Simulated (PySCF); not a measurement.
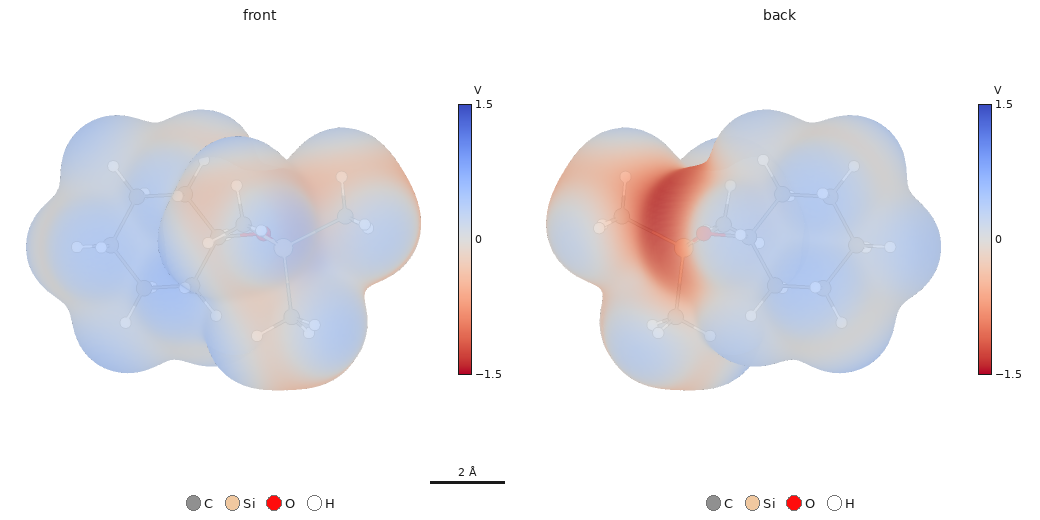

The picture shows: C₉H₂₀OSi. The molecular electrostatic potential painted on the density surface at 0.001 e/bohr³, seen from the front and from behind; the colour scale runs from red (negative) to blue (positive).

Geometry: GFN2-xTB.

All numbers below come from PBE0/6-31G*, SCF density, gas phase, non-relativistic in PySCF 2.14.0.

Input

```
{"job": {"xc": "PBE0", "basis": "6-31G*", "kind": "nmr", "pop": true}, "charge": 0, "multiplicity": 1}
C     -1.691625     0.236512     1.982368
Si    -2.024914     0.019021     0.111261
C     -2.403968     1.744223    -0.621022
C     -3.502817    -1.141831    -0.161068
O     -0.845982    -0.758910    -0.700085
C      0.547013    -0.627020    -0.781700
C      1.229981    -1.325082     0.395381
C      2.747027    -1.246806     0.256865
C      3.201216     0.207499     0.174219
C      2.516158     0.912903    -0.992662
C      0.999386     0.829161    -0.851936
H     -1.440555    -0.711233     2.450839
H     -0.873357     0.925633     2.176046
H     -2.565798     0.627770     2.493275
H     -3.364802     2.113214    -0.276390
H     -2.443206     1.703492    -1.705939
H     -1.657707     2.485673    -0.349607
H     -3.687115    -1.303189    -1.217605
H     -3.338329    -2.112504     0.294445
H     -4.404153    -0.721970     0.271756
H      0.835997    -1.135863    -1.713310
H      0.912972    -0.836935     1.318036
H      0.899803    -2.364386     0.433243
H      3.056034    -1.774632    -0.648276
H      3.220324    -1.738231     1.109117
H      4.285193     0.252719     0.051777
H      2.947684     0.718880     1.105512
H      2.819808     0.441711    -1.930274
H      2.824514     1.959610    -1.029254
H      0.506644     1.317642    -1.693732
H      0.682547     1.332418     0.063353
```

Launched as:

```sh
OMP_NUM_THREADS=1 python ens_run.py task.json out
```

Which sites attract a positive test charge, and which a negative one?

A positive charge is drawn to the negative regions and a negative charge to the positive ones. The most negative region (about −1.3 V) lies over O5, the most positive (about +0.5 V) over H13 and H31. O5 is a likely acceptor of a hydrogen bond.

The PBE0/6-31G* NMR shielding run behind this (31 atoms in its input) took 58 s on one thread of Arm Neoverse V2, with a peak memory of 1 GiB. The host was shared with other jobs.
